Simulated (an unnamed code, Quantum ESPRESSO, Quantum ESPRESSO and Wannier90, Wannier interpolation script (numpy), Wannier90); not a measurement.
**honeycomb sheet of PBi: spin Hall conductivity from Wannier functions**

How well does honeycomb sheet of PBi turn a charge current into a spin current?

Method: PBE, plane waves, spinors with spin–orbit coupling; Wannier interpolation, in Quantum ESPRESSO and Wannier90.

### 1. Starting point

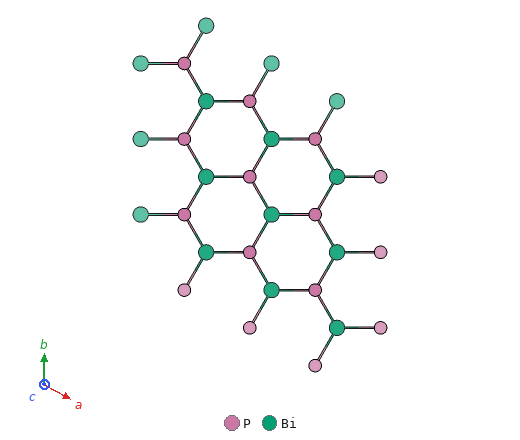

The starting structure, seen from above (phosphorus pink, bismuth teal). 3×3×1 cells are drawn. Some periodic images of atoms are drawn too.

The cell holds 2 atoms: 1 P and 1 Bi. Its edges and angles: a = 3.692 Å, b = 3.692 Å, c = 14.400 Å, α = 90.0°, β = 90.0°, γ = 120.0°. own sheet built from covalent radii, 13 A of vacuum; start for a relaxation. Vacuum lies along c.

 

### 2. Coarse relaxation

The built sheet is only a guess, so atoms and in-plane cell are relaxed first, cheaply: no spin–orbit coupling and a coarse mesh. The height of the cell is held.

File input.yaml:

```yaml
crystal:
  lattice:
    - [3.691544, 0.0, 0.0]
    - [-1.845772, 3.196971, 0.0]
    - [0.0, 0.0, 14.4]
  atoms:
    - { symbol: P, position: [0.33333333, 0.66666667, 0.54861111] }
    - { symbol: Bi, position: [0.66666667, 0.33333333, 0.45138889] }
kpoints:
  mp_grid: { grid: [5, 5, 1] }
scf:
  occupations: { method: fermi_dirac, width: 0.05 }
  max_iter: 100
hamiltonian:
  xc: pbe
relax:
  adjacent_minimum: "off"
  f_tol: 0.05
  max_steps: 40
  cell: { fix: [c, alpha, beta] }
```

Launch:

```
$ dft run input.yaml --threads 4 --pin off --max-ram 10240MiB --backend cpu --events-out ev --progress --plain --runs-dir out
```

Numbers of over 12 decimals in the logs are rounded to 6 here.

Log:

```text
Engine: dft, x86_64-unknown-linux-gnu
Pseudopotentials: kind: paw
Pseudopotential: P, paw, valence charge 5, recommended cutoff 420 eV (normal), P.paw
Pseudopotential: Bi, paw, valence charge 15, recommended cutoff 420 eV (normal), Bi.paw
Functional definition: PBE
  parameter kappa = 0.804
  parameter beta = 0.066725
  exchange = pbe_x(kappa = kappa, mu = beta*pi^2/3)
[...]
--- Relaxed structure (5 steps of the walk, 5 accepted, 1 SCFs on fresh bases) ---
  F+E_penalty+E_count = -13151.73700718 eV   max|allowed force component| = 2.310e-3 eV/Å   (the final SCF, on the basis selected at the relaxed cell)
  cell:  # Å, volume = 188.8040 Å³
    - [3.890981, 0.0, 0]
    - [-1.945490, 3.369688, 0]
    - [0, 0, 14.4]
  atoms:
    - { symbol: P, position: [0.333333, 0.666667, 0.551055] }
    - { symbol: Bi, position: [0.666667, 0.333333, 0.448945] }
[key lines of the parts left out:]
SCF converged after 8 iterations
Free energy (F): -13151.737007 eV
Fermi energy:    -0.619315 eV
P = ⅓ Tr σ = -0.0027 GPa (-0.027 kbar)
```

Run time: 4 s. Hardware: 4 threads of Intel Xeon Platinum 8375C at 2.90GHz (Ice Lake), shared host; peak memory 0.47 GiB.

The steps of the relaxation:

| step | energy less that of the first step (eV) | largest force component (eV/Å) | pressure (GPa) | volume (Å³) |
| --- | --- | --- | --- | --- |
| 1 | 0.0000 | 1.7413 | 3.06 | 169.95 |
| 2 | -0.1205 | 1.4163 | -0.85 | 183.99 |
| 3 | -0.2302 | 0.0421 | -0.29 | 193.31 |
| 4 | -0.2358 | 0.0147 | -0.08 | 189.79 |
| 5 | -0.2362 | 0.0017 | -0.01 | 188.80 |
| 6* | -0.2377 | 0.0023 | 0.00 | 188.80 |

Relaxation steps marked * repeat the geometry before them on a plane-wave basis chosen anew for their cell, so energy and pressure can jump there.

Forces are held to the 6 operations that the run works with; a distortion that breaks them can't arise in this run.

| cell as run | before | after | change |
| --- | --- | --- | --- |
| a (Å) | 3.692 | 3.891 | +5.4 % |
| b (Å) | 3.692 | 3.891 | +5.4 % |

The atoms that moved most (Å, along periodic axes as changes of fractional coordinates times the final cell, across vacuum about the mean position):

| atom | dx | dy | dz | length |
| --- | --- | --- | --- | --- |
| P1 | 0.000 | 0.000 | 0.035 | 0.035 |
| Bi2 | 0.000 | 0.000 | -0.035 | 0.035 |

The relaxed structure:

```cif
data_structure
_symmetry_space_group_name_H-M 'P 1'
_symmetry_Int_Tables_number 1
_cell_length_a 3.8910
_cell_length_b 3.8910
_cell_length_c 14.4000
_cell_angle_alpha 90.000
_cell_angle_beta 90.000
_cell_angle_gamma 120.000
_cell_volume 188.80
loop_
_atom_site_label
_atom_site_type_symbol
_atom_site_fract_x
_atom_site_fract_y
_atom_site_fract_z
_atom_site_occupancy
P1 P 0.33333 0.66667 0.55106 1
Bi2 Bi 0.66667 0.33333 0.44894 1
```

### 3. Relaxation

A finer mesh and a tighter force limit carry the relaxation on; a new start also renews the basis for the changed cell.

File input.yaml:

```yaml
crystal:
  lattice:
    - [3.8909805874, 0.0, 0.0]
    - [-1.9454902937, 3.3696880343, 0.0]
    - [0.0, 0.0, 14.4]
  atoms:
    - { symbol: P, position: [0.3333333333, 0.6666666667, 0.5510554843] }
    - { symbol: Bi, position: [0.6666666667, 0.3333333333, 0.4489445157] }
kpoints:
  mp_grid: { grid: [7, 7, 1] }
scf:
  occupations: { method: fermi_dirac, width: 0.05 }
  max_iter: 100
hamiltonian:
  xc: pbe
relax:
  adjacent_minimum: "off"
  f_tol: 0.01
  max_steps: 60
  cell: { fix: [c, alpha, beta] }
```

Log:

```text
[...]
Crystal: 2 atoms, lattice volume = 188.804 Å³
Basis set: ecut = 420 eV, 3733 PW (Γ), exchange–correlation on 54×54×200 points (8 copies of the dense FFT grid, shifted against one another)
Bands: 14, of which v1, the nominal top of the filled ones, is band 10 counted from 1 (9 counted from 0)
Symmetry: 6 space group operations
[...]
k-points: 8 of 49 (time reversal used)
[...]
-0.000000       0.006824       0.000000
        0.000000       0.000000      -0.003833
  P = ⅓ Tr σ = 0.0033 GPa (0.033 kbar)
--- Relaxed structure (3 steps of the walk, 3 accepted, 1 SCFs on fresh bases) ---
[...]
cell:  # Å, volume = 188.0403 Å³
    - [3.883103, 0.0, 0]
    - [-1.941552, 3.362866, 0]
    - [0, 0, 14.4]
  atoms:
    - { symbol: P, position: [0.333333, 0.666667, 0.551162] }
    - { symbol: Bi, position: [0.666667, 0.333333, 0.448838] }
[key lines of the parts left out:]
SCF converged after 6 iterations
Free energy (F): -13151.771478 eV
Fermi energy:    -0.599556 eV
```

Run time: 2.1 s. Hardware: 4 threads; peak memory 0.48 GiB; 7 s of CPU time.

Step by step:

| step | energy less that of the first step (eV) | largest force component (eV/Å) | pressure (GPa) | volume (Å³) |
| --- | --- | --- | --- | --- |
| 1 | 0.0000 | 0.0072 | -0.04 | 188.80 |
| 2 | -0.0001 | 0.0413 | -0.03 | 188.02 |
| 3 | -0.0002 | 0.0044 | 0.00 | 188.04 |
| 4* | -0.0001 | 0.0044 | 0.00 | 188.04 |

Relaxation steps marked * repeat the geometry before them on a plane-wave basis chosen anew for their cell, so energy and pressure can jump there.

The run keeps the 6 symmetry operations that it works with, so distortions that break them were not tested.

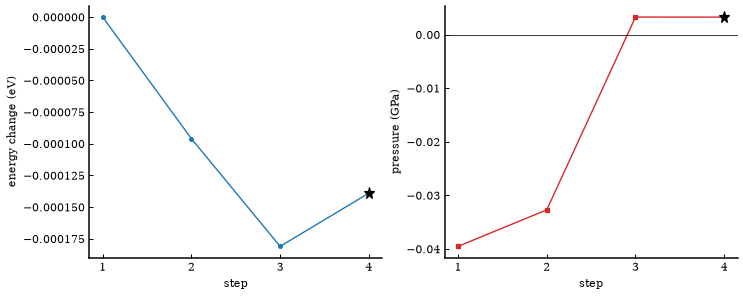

Energy and pressure along the relaxation. Stars mark steps on a basis chosen anew.

| cell as run | before | after | change |
| --- | --- | --- | --- |
| a (Å) | 3.891 | 3.883 | -0.2 % |
| b (Å) | 3.891 | 3.883 | -0.2 % |

The relaxed structure:

```xyz
2
Lattice="3.8831 0.0000 0.0000 -1.9416 3.3629 0.0000 0.0000 0.0000 14.4000" Properties=species:S:1:pos:R:3
P     0.0000    2.2419    7.9367
Bi    1.9416    1.1210    6.4633
```

The relaxations use PAW potentials, the runs below norm-conserving ones.

### 4. Self-consistent run

Without spin–orbit coupling the spin Hall conductivity of a non-magnetic crystal vanishes, so the run uses two-component states. It also sets the energy scale for the windows of the Wannier step.

File scf.in:

```
&control
  calculation = 'scf', prefix = 'w', outdir = './tmp', pseudo_dir = './pseudo'
/
&system
  ibrav = 0, nat = 2, ntyp = 2
  ecutwfc = 56
  occupations = 'smearing', smearing = 'fd', degauss = 0.003675
  nbnd = 29
  noncolin = .true., lspinorb = .true.
/
&electrons
  conv_thr = 1e-09, mixing_beta = 0.4, mixing_mode = 'plain', electron_maxstep = 100
/
CELL_PARAMETERS angstrom
 3.88310314 0.00000000 -0.00000000
 -1.94155157 3.36286597 -0.00000000
 -0.00000000 -0.00000000 14.40000000
ATOMIC_SPECIES
 P 1.0 P.upf
 Bi 1.0 Bi.upf
ATOMIC_POSITIONS crystal
 P 0.33333333 0.66666667 0.55116226
 Bi 0.66666667 0.33333333 0.44883774
K_POINTS automatic
 6 6 1 0 0 0
```

Launch:

```
$ OMP_NUM_THREADS=1 mpirun -n 4 pw.x -nk 4 -in scf.in > scf.out
```

Log:

```text
[excerpt: banner, timings and solver notes left out]
Program PWSCF v.7.5 starts
     bravais-lattice index     =            0
     lattice parameter (alat)  =       7.3380  a.u.
     unit-cell volume          =    1268.9590 (a.u.)^3
     number of atoms/cell      =            2
     number of atomic types    =            2
     number of electrons       =        20.00
     number of Kohn-Sham states=           29
     kinetic-energy cutoff     =      56.0000  Ry
     charge density cutoff     =     224.0000  Ry
     scf convergence threshold =      1.0E-09
     mixing beta               =       0.4000
     number of iterations used =            8  plain     mixing
     Exchange-correlation= PBE
                           (   1   4   3   4   0   0   0)
     Non magnetic calculation with spin-orbit
     celldm(1)=   7.338001  celldm(2)=   0.000000  celldm(3)=   0.000000
     celldm(4)=   0.000000  celldm(5)=   0.000000  celldm(6)=   0.000000
     crystal axes: (cart. coord. in units of alat)
               a(1) = (   1.000000   0.000000  -0.000000 )
               a(2) = (  -0.500000   0.866025  -0.000000 )
               a(3) = (  -0.000000  -0.000000   3.708374 )
     reciprocal axes: (cart. coord. in units 2 pi/alat)
               b(1) = (  1.000000  0.577350  0.000000 )
               b(2) = (  0.000000  1.154701  0.000000 )
               b(3) = (  0.000000  0.000000  0.269660 )
     PseudoPot. # 1 for P  read from file:
     ./pseudo/P.upf
     Pseudo is Norm-conserving + core correction, Zval =  5.0
     Generated using ONCVPSP code by D. R. Hamann
     PseudoPot. # 2 for Bi read from file:
     ./pseudo/Bi.upf
     Pseudo is Norm-conserving + core correction, Zval = 15.0
     Generated using ONCVPSP code by D. R. Hamann
     atomic species   valence    mass     pseudopotential
     P                 5.00     1.00000     P ( 1.00)
     Bi               15.00     1.00000     Bi( 1.00)
      6 Sym. Ops. (no inversion) found
   Cartesian axes
     site n.     atom                  positions (alat units)
         1        P      tau(   1) = (  -0.0000000   0.5773503   2.0439160  )
         2        Bi     tau(   2) = (   0.5000000   0.2886751   1.6644584  )
     number of k points=     7  Fermi-Dirac smearing, width (Ry)=  0.0037
                       cart. coord. in units 2pi/alat
        k(    1) = (   0.0000000   0.0000000   0.0000000), wk =   0.0277778
        k(    2) = (   0.0000000   0.1924501   0.0000000), wk =   0.1666667
[... cut ...]
    -2.8489  -2.5454  -1.9437  -1.7347   0.0774   0.4371   1.8778   2.4875
     2.9746   3.1483   4.4301   4.4751   5.0917
          k = 0.0000-0.5774 0.0000 (  8988 PWs)   bands (ev):
   -24.9409 -24.9409 -24.8955 -24.8955 -21.9832 -21.9832 -21.9375 -21.9375
   -21.8958 -21.8958 -11.7000 -11.7000  -9.8148  -9.8148  -4.4535  -4.4535
    -2.9944  -2.9944  -2.4080  -2.4080   0.5043   0.5043   1.7597   1.7597
     3.0417   3.0417   4.6333   4.6333   6.1181
          k = 0.1667 0.2887 0.0000 (  8973 PWs)   bands (ev):
   -24.9473 -24.9430 -24.8977 -24.8943 -21.9886 -21.9794 -21.9397 -21.9361
   -21.9062 -21.9029 -12.8542 -12.8180  -8.6171  -8.5485  -4.4420  -3.6406
    -3.4721  -2.8502  -1.7479  -1.4781   0.8506   1.2206   1.6693   2.2606
     2.8880   3.1013   4.2651   4.2860   4.8681
          k = 0.1667 0.4811 0.0000 (  8978 PWs)   bands (ev):
   -24.9444 -24.9364 -24.8972 -24.8943 -21.9853 -21.9708 -21.9449 -21.9363
   -21.8987 -21.8976 -11.8024 -11.7653  -9.6408  -9.5724  -4.8319  -4.2210
    -3.7690  -3.3138  -2.4146  -2.1357   0.8739   1.1966   1.7981   2.1887
     2.7298   2.9275   5.0019   5.1152   5.8067
          k = 0.3333 0.5774 0.0000 (  9003 PWs)   bands (ev):
   -24.9443 -24.9325 -24.8980 -24.8942 -21.9809 -21.9568 -21.9555 -21.9389
   -21.8981 -21.8979 -11.0411 -11.0385 -10.3391 -10.2121  -5.3665  -4.6218
    -3.6139  -2.8635  -2.8370  -2.6888   0.4504   0.9197   2.0528   2.7464
     3.1386   3.2425   6.0292   6.1356   6.3381
     the Fermi energy is    -0.5480 ev
!    total energy              =    -177.60105534 Ry
     estimated scf accuracy    <          4.2E-10 Ry
     smearing contrib. (-TS)   =      -0.00000007 Ry
     internal energy E=F+TS    =    -177.60105527 Ry
     The total energy is F=E-TS. E is the sum of the following terms:
     one-electron contribution =    -362.71229722 Ry
     hartree contribution      =     185.26710599 Ry
     xc contribution           =     -47.07298370 Ry
     ewald contribution        =      46.91711966 Ry
     convergence has been achieved in  10 iterations
     XML data file, charge density, pseudopotentials, collected wavefunctions
     Called by init_run:
     Called by electrons:
     Called by c_bands:
     Called by *egterg:
     Called by h_psi:
     General routines
     Parallel routines
=------------------------------------------------------------------------------=
   JOB DONE.
=------------------------------------------------------------------------------=
=------------------------------------------------------------------------------=
   JOB DONE.
=------------------------------------------------------------------------------=
```

This step gave:

- Fermi energy: -0.548 eV

The run, held to time reversal, converged; its Fermi energy lies at -0.55 eV on this program's zero.

### 5. Reference path

A path that lies mostly off the mesh serves as the test of the interpolation.

File bands.in:

```
&control
  calculation = 'bands', prefix = 'w', outdir = './tmp', pseudo_dir = './pseudo', verbosity = 'low'
/
&system
  ibrav = 0, nat = 2, ntyp = 2
  ecutwfc = 56
  occupations = 'smearing', smearing = 'fd', degauss = 0.003675
  nbnd = 29
  noncolin = .true., lspinorb = .true.
/
&electrons
  conv_thr = 1e-09, mixing_beta = 0.4, mixing_mode = 'plain', electron_maxstep = 100, diago_full_acc = .true.
/
CELL_PARAMETERS angstrom
 3.88310314 0.00000000 -0.00000000
 -1.94155157 3.36286597 -0.00000000
 -0.00000000 -0.00000000 14.40000000
ATOMIC_SPECIES
 P 1.0 P.upf
 Bi 1.0 Bi.upf
ATOMIC_POSITIONS crystal
 P 0.33333333 0.66666667 0.55116226
 Bi 0.66666667 0.33333333 0.44883774
K_POINTS crystal_b
4
 0.00000000 0.00000000 0.00000000 10
 0.50000000 -0.00000000 -0.00000000 10
 0.33333333 0.33333333 -0.00000000 10
 0.00000000 0.00000000 0.00000000 10
```

Launch:

```
$ OMP_NUM_THREADS=1 mpirun -n 4 pw.x -nk 4 -in bands.in > bands.out
```

Log:

```text
[excerpt: banner, timings and solver notes left out]
[banner, memory and clock lines left out]
     bravais-lattice index     =            0
     lattice parameter (alat)  =       7.3380  a.u.
     unit-cell volume          =    1268.9590 (a.u.)^3
     number of atoms/cell      =            2
     number of atomic types    =            2
     number of electrons       =        20.00
     number of Kohn-Sham states=           29
     kinetic-energy cutoff     =      56.0000  Ry
     charge density cutoff     =     224.0000  Ry
     Exchange-correlation= PBE
[...]
-1.5159  -1.4225  -1.2953  -1.2160   0.2702   0.4805   1.6210   1.8016
     2.8500   2.9071   3.3271   3.3299   3.8893
          k = 0.0000 0.0000 0.0000 (  8999 PWs)   bands (ev):
   -24.9532 -24.9532 -24.8968 -24.8968 -21.9974 -21.9974 -21.9303 -21.9303
   -21.9153 -21.9153 -13.7824 -13.7824  -8.1765  -8.1765  -2.1507  -2.1507
    -1.3177  -1.3177  -1.1093  -1.1093   0.0941   0.0941   1.7108   1.7108
     2.9251   2.9251   3.2747   3.2747   3.8458
     XML data file, pseudopotentials, collected wavefunctions
```

Hardware: 4 MPI ranks.

### 6. Non-self-consistent run

This interface needs every point of a uniform mesh, without symmetry, and many empty states for the outer window.

File nscf.in:

```
&control
  calculation = 'nscf', prefix = 'w', outdir = './tmp', pseudo_dir = './pseudo', verbosity = 'low'
/
&system
  ibrav = 0, nat = 2, ntyp = 2
  ecutwfc = 56
  occupations = 'smearing', smearing = 'fd', degauss = 0.003675
  nbnd = 64
  noncolin = .true., lspinorb = .true.
  nosym = .true., noinv = .true.
/
&electrons
  conv_thr = 1e-09, mixing_beta = 0.4, mixing_mode = 'plain', electron_maxstep = 100, diago_full_acc = .true.
/
CELL_PARAMETERS angstrom
 3.88310314 0.00000000 -0.00000000
 -1.94155157 3.36286597 -0.00000000
 -0.00000000 -0.00000000 14.40000000
ATOMIC_SPECIES
 P 1.0 P.upf
 Bi 1.0 Bi.upf
ATOMIC_POSITIONS crystal
 P 0.33333333 0.66666667 0.55116226
 Bi 0.66666667 0.33333333 0.44883774
K_POINTS crystal
16
 0.0000000000 0.0000000000 0.0000000000 0.06250000
 0.0000000000 0.2500000000 0.0000000000 0.06250000
 0.0000000000 0.5000000000 0.0000000000 0.06250000
 ... (the rest of the uniform mesh)
```

Launch:

```
$ OMP_NUM_THREADS=1 mpirun -n 4 pw.x -nk 4 -in nscf.in > nscf.out
```

Log:

```text
[excerpt: banner, timings and solver notes left out]
[banner, memory and clock lines left out]
     bravais-lattice index     =            0
     lattice parameter (alat)  =       7.3380  a.u.
     unit-cell volume          =    1268.9590 (a.u.)^3
     number of atoms/cell      =            2
     number of atomic types    =            2
     number of electrons       =        20.00
     number of Kohn-Sham states=           64
     kinetic-energy cutoff     =      56.0000  Ry
     charge density cutoff     =     224.0000  Ry
[...]
2.9191   3.3319   5.1817   5.3471   5.9422   5.9957   6.1470   6.1850
     6.5095   6.5554   6.9956   7.0638   8.1399   8.2565   8.5213   8.5823
     8.8360   8.8613   9.2287   9.3008   9.6272   9.6408   9.6780   9.7092
    10.3095  10.6238  10.8681  11.0355  11.4363  11.5843  11.6843  11.6933
    12.0681  12.2037  12.6035  12.6161  12.7658  12.7831  12.8219  12.8863
     the Fermi energy is    -0.5194 ev
     (compare with:    -0.5480 eV, computed in scf)
     XML data file, pseudopotentials, collected wavefunctions
```

### 7. The interface to Wannier90

Overlaps between neighbouring points give spreads and the position operator; the spin matrices serve the spin current.

File pw2wan.in:

```
&inputpp
  outdir = './tmp', prefix = 'w', seedname = 'w'
  write_mmn = .true., write_amn = .true., write_spn = .true., spn_formatted = .true.
/
```

Launch:

```
$ OMP_NUM_THREADS=1 mpirun -n 4 pw2wannier90.x -in pw2wan.in > pw2wannier90.out
```

Log:

```text
[excerpt: banner, timings and solver notes left out]
[banner, memory and clock lines left out]
     Reading nscf_save data
     ./tmp/w.save/
     IMPORTANT: XC functional enforced from input :
     Exchange-correlation= PBE
                           (   1   4   3   4   0   0   0)
     Any further DFT definition will be discarded
     Please, verify this is what you really want
     Reading collected, re-writing distributed wavefunctions
      Spin CASE ( non-collinear )
  Wannier mode is: standalone
  -----------------
  *** Reading nnkp
  -----------------
[...]
-0.000005    0.577353    2.043908  1  1  1    1.000000
[... cut ...]
  *** Compute  A projections
  Number of local k points =       16
  AMN calculated
  ---------------
  *** Compute  M
  ---------------
  Number of local k points =       16
  MMN calculated
  ------------------
  *** Compute  Spin
  ------------------
  Number of local k points =       16
  SPIN calculated
  *** Orbital terms are not computed
  *** SHC terms are not computed
  ----------------
  *** Write bands
  ----------------
  *** Plot info is not printed
  *** Parity info is not printed
  ------------
  *** Stop pp
  ------------
     Internal routines:
     Internal routines:
```

(Continued in part 2 of 2.)

[Logs and program files are shortened in this print: banners, set-up blocks, solver, clock and traceback lines can be left out without a mark of their own.]

[Logs are printed without paths, hosts, clocks, repeated set-up lines and the standing remarks that a program may print on its own settings, such as how far it seeks lower states.]

[Hosts, paths, dates, database ids (printed as entryN), source tags and the programs' standing remarks are cut or masked in the printed files.]

[Where a cell is said to come from a database of computed structures, the database is the Materials Project.]

[Lattice constants of own cells that a recipe calls measured were typed without a cited source.]
